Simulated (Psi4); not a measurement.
Run report: C2H7NSi, single-point calculation

System: C2H7NSi.
Method: r2SCAN/def2-SVP, RKS (Psi4 1.11).

The geometry comes from this level: PBE0-D4/def2-TZVP.

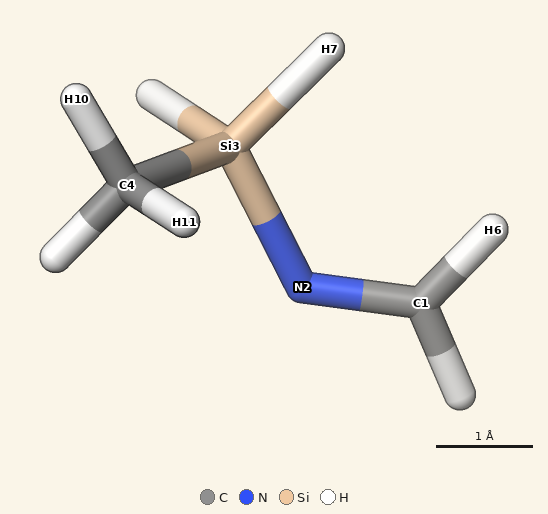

*The input geometry (stick view, seen at a tilt; atoms are numbered from 1 in the order of the input).*

**Results in brief**

| quantity | value |
| --- | --- |
| outcome | converged |
| total energy | −424.356678 hartree |
| basis functions | 95 |
| HOMO | −5.80 eV |
| LUMO | −1.57 eV |
| dipole moment | 1.10 D |
| hardware | 1 thread of Intel Xeon (Granite Rapids), 64 GiB of memory available, shared host |
| wall time | 18 s |
| peak memory | 1.3 GiB |

**The input (c2h7nsi.py)**
```python
import psi4

psi4.set_memory(1600000000)
psi4.set_num_threads(1)
psi4.set_output_file('run.log', False)

geom = psi4.geometry("""
0 1
C     -0.763200     2.027200     0.389900
N     -0.749500     1.001600    -0.336400
Si    -0.379200    -0.602800     0.247400
C      1.068600    -1.271000    -0.713200
H     -0.997700     3.009000    -0.039500
H     -0.550300     2.023600     1.471900
H     -0.075100    -0.581600     1.713400
H     -1.590400    -1.434700     0.023400
H      0.849500    -1.270200    -1.783000
H      1.292800    -2.296000    -0.407900
H      1.959900    -0.662200    -0.545500
units angstrom
symmetry c1
""")

psi4.set_options({
    'basis': 'def2-SVP',
    'scf_type': 'df',
    'basis_guess': True,
})

e_tot, wfn = psi4.energy('r2scan', return_wfn=True)
print(f'r2scan energy: {e_tot:.10f} Eh')
```

Run as:
```bash
python c2h7nsi.py
```

**Log**
```
h
    h
    h

    -----------------------------------------------------------------------

    Memory:     1.5 GiB
    Threads:    1
                ecpint, einsums, f̶o̶r̶t̶e̶, gauxc, gcp, g̶d̶m̶a̶, geometric, g̶p̶u̶_̶d̶f̶c̶c̶,
                i̶n̶t̶e̶g̶r̶a̶t̶o̶r̶x̶x̶, i̶p̶i̶, libefp, m̶d̶i̶, m̶p̶2̶d̶, m̶r̶c̶c̶, ooo,
                o̶p̶e̶n̶f̶e̶r̶m̶i̶o̶n̶p̶s̶i̶4̶, pcmsolver, p̶s̶i̶4̶f̶o̶c̶k̶c̶i̶, p̶s̶i̶x̶a̶s̶,
                p̶y̶e̶i̶n̶s̶u̶m̶s̶, r̶e̶s̶p̶, s̶i̶m̶i̶n̶t̶, s̶n̶s̶m̶p̶2̶,
                v̶2̶r̶d̶m̶_̶c̶a̶s̶s̶c̶f̶

  //>>>>>>>>>>>>>>>>>>>>>>>>>>>>>>>>>>>//
  //    Guess SCF, def2-sv_p_ Basis    //
  //<<<<<<<<<<<<<<<<<<<<<<<<<<<<<<<<<<<//

   => Loading Basis Set <=

    Name: DEF2-SV_P_
    Role: ORBITAL
    Keyword: BASIS

         ---------------------------------------------------------
                           SCF Castup computation
         ---------------------------------------------------------
                                   SCF
                              RKS Reference
                        1 Threads,   1525 MiB Core
         ---------------------------------------------------------

  ==> Geometry <==

    Molecular point group: c1
    Full point group: C1

    Geometry (in Angstrom), charge = 0, multiplicity = 1:

       Center              X                  Y                   Z               Mass
    ------------   -----------------  -----------------  -----------------  -----------------
         C           -0.536681875875     1.958550471968     0.406776286448    12.000000000000
         N           -0.522981875875     0.932950471968    -0.319523713552    14.003074004430
         SI          -0.152681875875    -0.671449528032     0.264276286448    27.976926534650
         C            1.295118124125    -1.339649528032    -0.696323713552    12.000000000000
         H           -0.771181875875     2.940350471968    -0.022623713552     1.007825032230
         H           -0.323781875875     1.954950471968     1.488776286448     1.007825032230
         H            0.151418124125    -0.650249528032     1.730276286448     1.007825032230
         H           -1.363881875875    -1.503349528032     0.040276286448     1.007825032230
         H            1.076018124125    -1.338849528032    -1.766123713552     1.007825032230
         H            1.519318124125    -2.364649528032    -0.391023713552     1.007825032230
         H            2.186418124125    -0.730849528032    -0.528623713552     1.007825032230

  Running in c1 symmetry.

  Rotational constants: A =      0.49466  B =      0.11233  C =      0.10211 [cm^-1]
  Rotational constants: A =  14829.52236  B =   3367.57680  C =   3061.32459 [MHz]
  Nuclear repulsion =  159.522872038719697

  Charge       = 0
  Multiplicity = 1
  Electrons    = 40
  Nalpha       = 20
  Nbeta        = 20

  ==> Algorithm <==

  SCF Algorithm Type is DF.
  DIIS enabled.
  MOM disabled.
  Fractional occupation disabled.
  Guess Type is SAD.
  Energy threshold   = 1.00e-06
  Density threshold  = 1.00e-06
  Integral threshold = 1.00e-12

  ==> Primary Basis <==

  Basis Set: DEF2-SV_P_
    Blend: DEF2-SV_P_
    Number of shells: 40
    Number of basis functions: 74
    Number of Cartesian functions: 78
    Spherical Harmonics?: true
    Max angular momentum: 2

  ==> DFT Potential <==

   => LibXC <=

    Version 7.1.2

   => Composite Functional: R2SCAN <=

    r2SCAN Meta-GGA XC Functional  (0.1021/acs.jpclett.0c02405)

    Deriv               =              1
    GGA                 =           TRUE
    Meta                =           TRUE

    Exchange Hybrid     =          FALSE
    MP2 Hybrid          =          FALSE

   => Exchange Functionals <=

    1.0000   XC_MGGA_X_R2SCAN

   => Correlation Functionals <=

    1.0000   XC_MGGA_C_R2SCAN

   => LibXC Density Thresholds  <==

    XC_MGGA_C_R2SCAN:  1.00E-15
    XC_MGGA_X_R2SCAN:  1.00E-11

   => Molecular Quadrature <=

    Radial Scheme          =       TREUTLER
    Pruning Scheme         =           NONE
    Nuclear Scheme         =       TREUTLER

    Blocking Scheme        =         OCTREE
    BS radius alpha        =              1
    Pruning alpha          =              1
    Radial Points          =             75
    Spherical Points       =            302
    Total Points           =         237225
    Total Blocks           =           1801
    Max Points             =            256
    Max Functions          =             73
    Weights Tolerance      =       1.00E-15

   => Loading Basis Set <=

    Name: (DEF2-SV_P_ AUX)
    Role: JKFIT
    Keyword: DF_BASIS_SCF

  ==> Integral Setup <==

  DFHelper Memory: AOs need 0.022 GiB; user supplied 0.093 GiB.
  SCF_SUBTYPE=INCORE selected. In-core MEM_DF algorithm will be used.
  Using in-core AOs.

  ==> MemDFJK: Density-Fitted J/K Matrices <==

    J tasked:                   Yes
    K tasked:                    No
    wK tasked:                   No
    Memory [MiB]:                95
    Algorithm:                 Core
    Schwarz Cutoff:           1E-12
    Mask sparsity (%):       0.6574
    Fitting Condition:        1E-10

   => Auxiliary Basis Set <=

  Basis Set: (DEF2-SV_P_ AUX)
    Blend: DEF2-UNIVERSAL-JKFIT
    Number of shells: 155
    Number of basis functions: 481
    Number of Cartesian functions: 566
    Spherical Harmonics?: true
    Max angular momentum: 4

  Cached 100.0% of DFT collocation blocks in 1.024 [GiB].

  Minimum eigenvalue in the overlap matrix is 7.6792924473E-03.
  Reciprocal condition number of the overlap matrix is 1.4552535020E-03.
    Using symmetric orthogonalization.

  ==> Pre-Iterations <==

  SCF Guess: Superposition of Atomic Densities via on-the-fly atomic UHF (no occupation information).

   -------------------------
    Irrep   Nso     Nmo
   -------------------------
     A         74      74
   -------------------------
    Total      74      74
   -------------------------

  ==> Iterations <==

                           Total Energy        Delta E     RMS |[F,P]|

   @DF-RKS iter SAD:  -423.75932884254019   -4.23759e+02   0.00000e+00
   @DF-RKS iter   1:  -423.92687990551963   -1.67551e-01   1.19818e-02 DIIS/ADIIS
   @DF-RKS iter   2:  -423.35034880414941    5.76531e-01   1.76556e-02 DIIS/ADIIS
   @DF-RKS iter   3:  -424.27995542348185   -9.29607e-01   4.59865e-03 DIIS/ADIIS
   @DF-RKS iter   4:  -424.33163862588640   -5.16832e-02   1.56612e-03 DIIS/ADIIS
   @DF-RKS iter   5:  -424.33812069780680   -6.48207e-03   2.45402e-04 DIIS/ADIIS
   @DF-RKS iter   6:  -424.33834077441793   -2.20077e-04   6.31162e-05 DIIS
   @DF-RKS iter   7:  -424.33835273609429   -1.19617e-05   2.06841e-05 DIIS
   @DF-RKS iter   8:  -424.33835396312435   -1.22703e-06   4.85321e-06 DIIS
   @DF-RKS iter   9:  -424.33835403177466   -6.86503e-08   8.89291e-07 DIIS
  Energy and wave function converged.

  ==> Post-Iterations <==

   Electrons on quadrature grid:
      Ntotal   =   39.9999724258 ; deviation = -2.757e-05

    Orbital Energies [Eh]
    ---------------------

    Doubly Occupied:

       1A    -65.816379     2A    -14.155074     3A    -10.098995
       4A    -10.026187     5A     -5.207917     6A     -3.553538
       7A     -3.552015     8A     -3.551462     9A     -0.855824
      10A     -0.665263    11A     -0.578809    12A     -0.488561
      13A     -0.426150    14A     -0.400036    15A     -0.384039
      16A     -0.362809    17A     -0.337335    18A     -0.301188
      19A     -0.287117    20A     -0.214023

    Virtual:

      21A     -0.056689    22A      0.041769    23A      0.062420
      24A      0.088586    25A      0.098635    26A      0.108999
      27A      0.130945    28A      0.143513    29A      0.147931
      30A      0.160007    31A      0.240012    32A      0.312886
      33A      0.332918    34A      0.371102    35A      0.394404
      36A      0.411379    37A      0.452575    38A      0.485354
      39A      0.496742    40A      0.533011    41A      0.569065
      42A      0.594663    43A      0.606795    44A      0.617309
      45A      0.647819    46A      0.680039    47A      0.690409
      48A      0.713602    49A      0.716234    50A      0.722669
      51A      0.822546    52A      0.829599    53A      0.885775
      54A      0.911385    55A      0.916504    56A      0.957142
      57A      0.969836    58A      1.089748    59A      1.203091
      60A      1.580983    61A      1.607624    62A      1.741648
      63A      1.749847    64A      1.898128    65A      1.993515
      66A      2.155033    67A      2.169159    68A      2.171734
      69A      2.249479    70A      2.300271    71A      2.497224
      72A      2.732505    73A      2.920425    74A      3.129390

    Final Occupation by Irrep:
              A
    DOCC [    20 ]
    NA   [    20 ]
    NB   [    20 ]

  @DF-RKS Final Energy:  -424.33835403177466

   => Energetics <=

    Nuclear Repulsion Energy =            159.5228720387196972
    One-Electron Energy =                -898.6639294599820005
    Two-Electron Energy =                 355.9515832282995120
    DFT Exchange-Correlation Energy =     -41.1488798388118369
    Empirical Dispersion Energy =           0.0000000000000000
    VV10 Nonlocal Energy =                  0.0000000000000000
    Total Energy =                       -424.3383540317746565

Computation Completed

  //>>>>>>>>>>>>>>>>>>>>>>>>>>>>>>>>>>>//
  //               R2SCAN              //
  //<<<<<<<<<<<<<<<<<<<<<<<<<<<<<<<<<<<//

   => Loading Basis Set <=

    Name: DEF2-SVP
    Role: ORBITAL
    Keyword: BASIS

         ---------------------------------------------------------
                                   SCF
                              RKS Reference
                        1 Threads,   1525 MiB Core
         ---------------------------------------------------------

  ==> Geometry <==

    Molecular point group: c1
    Full point group: C1

    Geometry (in Angstrom), charge = 0, multiplicity = 1:

       Center              X                  Y                   Z               Mass
    ------------   -----------------  -----------------  -----------------  -----------------
         C           -0.536681875875     1.958550471968     0.406776286448    12.000000000000
         N           -0.522981875875     0.932950471968    -0.319523713552    14.003074004430
         SI          -0.152681875875    -0.671449528032     0.264276286448    27.976926534650
         C            1.295118124125    -1.339649528032    -0.696323713552    12.000000000000
         H           -0.771181875875     2.940350471968    -0.022623713552     1.007825032230
         H           -0.323781875875     1.954950471968     1.488776286448     1.007825032230
         H            0.151418124125    -0.650249528032     1.730276286448     1.007825032230
         H           -1.363881875875    -1.503349528032     0.040276286448     1.007825032230
         H            1.076018124125    -1.338849528032    -1.766123713552     1.007825032230
         H            1.519318124125    -2.364649528032    -0.391023713552     1.007825032230
         H            2.186418124125    -0.730849528032    -0.528623713552     1.007825032230

  Running in c1 symmetry.

  Rotational constants: A =      0.49466  B =      0.11233  C =      0.10211 [cm^-1]
  Rotational constants: A =  14829.52236  B =   3367.57680  C =   3061.32459 [MHz]
  Nuclear repulsion =  159.522872038719697

  Charge       = 0
  Multiplicity = 1
  Electrons    = 40
  Nalpha       = 20
  Nbeta        = 20

  ==> Algorithm <==

  SCF Algorithm Type is DF.
  DIIS enabled.
  MOM disabled.
  Fractional occupation disabled.
  Guess Type is SAD.
  Energy threshold   = 1.00e-06
  Density threshold  = 1.00e-06
  Integral threshold = 1.00e-12

  ==> Primary Basis <==

  Basis Set: DEF2-SVP
    Blend: DEF2-SVP
    Number of shells: 47
    Number of basis functions: 95
    Number of Cartesian functions: 99
    Spherical Harmonics?: true
    Max angular momentum: 2

  ==> DFT Potential <==

   => LibXC <=

    Version 7.1.2

   => Composite Functional: R2SCAN <=

    r2SCAN Meta-GGA XC Functional  (0.1021/acs.jpclett.0c02405)

    Deriv               =              1
    GGA                 =           TRUE
    Meta                =           TRUE

    Exchange Hybrid     =          FALSE
    MP2 Hybrid          =          FALSE

   => Exchange Functionals <=

    1.0000   XC_MGGA_X_R2SCAN

   => Correlation Functionals <=

    1.0000   XC_MGGA_C_R2SCAN

   => LibXC Density Thresholds  <==

    XC_MGGA_C_R2SCAN:  1.00E-15
    XC_MGGA_X_R2SCAN:  1.00E-11

   => Molecular Quadrature <=

    Radial Scheme          =       TREUTLER
    Pruning Scheme         =           NONE
    Nuclear Scheme         =       TREUTLER

    Blocking Scheme        =         OCTREE
    BS radius alpha        =              1
    Pruning alpha          =              1
    Radial Points          =             75
    Spherical Points       =            302
    Total Points           =         237226
    Total Blocks           =           1801
    Max Points             =            256
    Max Functions          =             94
    Weights Tolerance      =       1.00E-15

   => Loading Basis Set <=

    Name: (DEF2-SVP AUX)
    Role: JKFIT
    Keyword: DF_BASIS_SCF

  Computing basis projection from DEF2-SV_P_ to DEF2-SVP

  ==> Integral Setup <==

  DFHelper Memory: AOs need 0.035 GiB; user supplied 0.035 GiB.
  SCF_SUBTYPE=INCORE selected. In-core MEM_DF algorithm will be used.
  Using in-core AOs.

  ==> MemDFJK: Density-Fitted J/K Matrices <==

    J tasked:                   Yes
    K tasked:                    No
    wK tasked:                   No
    Memory [MiB]:                35
    Algorithm:                 Core
    Schwarz Cutoff:           1E-12
    Mask sparsity (%):       2.5706
    Fitting Condition:        1E-10

   => Auxiliary Basis Set <=

  Basis Set: (DEF2-SVP AUX)
    Blend: DEF2-UNIVERSAL-JKFIT
    Number of shells: 155
    Number of basis functions: 481
    Number of Cartesian functions: 566
    Spherical Harmonics?: true
    Max angular momentum: 4

  Cached 50.0% of DFT collocation blocks in 0.617 [GiB].

  Minimum eigenvalue in the overlap matrix is 7.1802028458E-03.
  Reciprocal condition number of the overlap matrix is 1.3396893529E-03.
    Using symmetric orthogonalization.

  ==> Pre-Iterations <==

  SCF Guess: Orbitals guess was supplied from a previous computation.

   -------------------------
    Irrep   Nso     Nmo
   -------------------------
     A         95      95
   -------------------------
    Total      95      95
   -------------------------

  ==> Iterations <==

                           Total Energy        Delta E     RMS |[F,P]|

   @DF-RKS iter   0:  -424.33835403438150   -4.24338e+02   2.58704e-03
   @DF-RKS iter   1:  -424.35658151429823   -1.82275e-02   1.18603e-04 DIIS/ADIIS
   @DF-RKS iter   2:  -424.35653869869770    4.28156e-05   1.77862e-04 DIIS/ADIIS
   @DF-RKS iter   3:  -424.35666269747088   -1.23999e-04   5.87131e-05 DIIS
   @DF-RKS iter   4:  -424.35667611988760   -1.34224e-05   1.72950e-05 DIIS
   @DF-RKS iter   5:  -424.35667750011851   -1.38023e-06   5.29870e-06 DIIS
   @DF-RKS iter   6:  -424.35667763791236   -1.37794e-07   7.25638e-07 DIIS
  Energy and wave function converged.

  ==> Post-Iterations <==

   Electrons on quadrature grid:
      Ntotal   =   39.9999717423 ; deviation = -2.826e-05

    Orbital Energies [Eh]
    ---------------------

    Doubly Occupied:

       1A    -65.818880     2A    -14.155693     3A    -10.104834
       4A    -10.034766     5A     -5.208670     6A     -3.554381
       7A     -3.552800     8A     -3.552319     9A     -0.855725
      10A     -0.664316    11A     -0.577520    12A     -0.487400
      13A     -0.424312    14A     -0.398754    15A     -0.382112
      16A     -0.361265    17A     -0.336853    18A     -0.299878
      19A     -0.286715    20A     -0.213273

    Virtual:

      21A     -0.057792    22A      0.039833    23A      0.060117
      24A      0.087078    25A      0.096996    26A      0.107191
      27A      0.128948    28A      0.141712    29A      0.145953
      30A      0.158222    31A      0.238950    32A      0.310267
      33A      0.328944    34A      0.365201    35A      0.390308
      36A      0.404567    37A      0.449739    38A      0.481532
      39A      0.494486    40A      0.525393    41A      0.564443
      42A      0.581538    43A      0.589581    44A      0.597665
      45A      0.624544    46A      0.663207    47A      0.672180
      48A      0.689364    49A      0.697123    50A      0.699995
      51A      0.809969    52A      0.822086    53A      0.877386
      54A      0.904996    55A      0.909791    56A      0.946818
      57A      0.961301    58A      1.064846    59A      1.173408
      60A      1.182248    61A      1.225083    62A      1.257560
      63A      1.421961    64A      1.529713    65A      1.536991
      66A      1.576133    67A      1.596726    68A      1.640907
      69A      1.679194    70A      1.730702    71A      1.783841
      72A      1.796663    73A      1.831967    74A      1.890867
      75A      1.909298    76A      1.966328    77A      1.987298
      78A      1.998569    79A      2.071214    80A      2.082349
      81A      2.220431    82A      2.290663    83A      2.399764
      84A      2.410095    85A      2.484177    86A      2.492419
      87A      2.540026    88A      2.619453    89A      2.749380
      90A      2.769272    91A      2.948841    92A      2.974833
      93A      2.982608    94A      3.154770    95A      3.257876

    Final Occupation by Irrep:
              A
    DOCC [    20 ]
    NA   [    20 ]
    NB   [    20 ]

  @DF-RKS Final Energy:  -424.35667763791236

   => Energetics <=

    Nuclear Repulsion Energy =            159.5228720387196972
    One-Electron Energy =                -898.6793289624906720
    Two-Electron Energy =                 355.9540712408575587
    DFT Exchange-Correlation Energy =     -41.1542919549989605
    Empirical Dispersion Energy =           0.0000000000000000
    VV10 Nonlocal Energy =                  0.0000000000000000
    Total Energy =                       -424.3566776379123553

Computation Completed

Properties will be evaluated at   0.000000,   0.000000,   0.000000 [a0]

Properties computed using the SCF density matrix

 Multipole Moments:

 ------------------------------------------------------------------------------------
     Multipole            Electronic (a.u.)      Nuclear  (a.u.)        Total (a.u.)
 ------------------------------------------------------------------------------------

 L = 1.  Multiply by 2.5417464519 to convert [e a0] to [Debye]
 Dipole X            :         -2.0167083            2.3177963            0.3010880
 Dipole Y            :          1.7242377           -1.6041528            0.1200849
 Dipole Z            :         -0.2359040            0.5231734            0.2872694
 Magnitude           :                                                    0.4331260

 ------------------------------------------------------------------------------------

	total time  =         16 seconds =       0.27 minutes
```

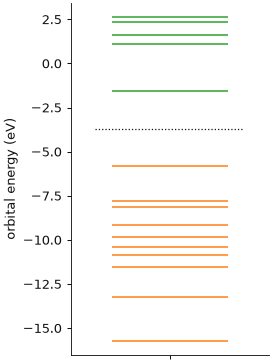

*Orbital energies near the frontier; the dotted line parts filled from empty levels, and levels within 0.02 eV of each other stand side by side.*

Highest filled −5.80 eV, lowest empty −1.57 eV, 4.23 eV apart.
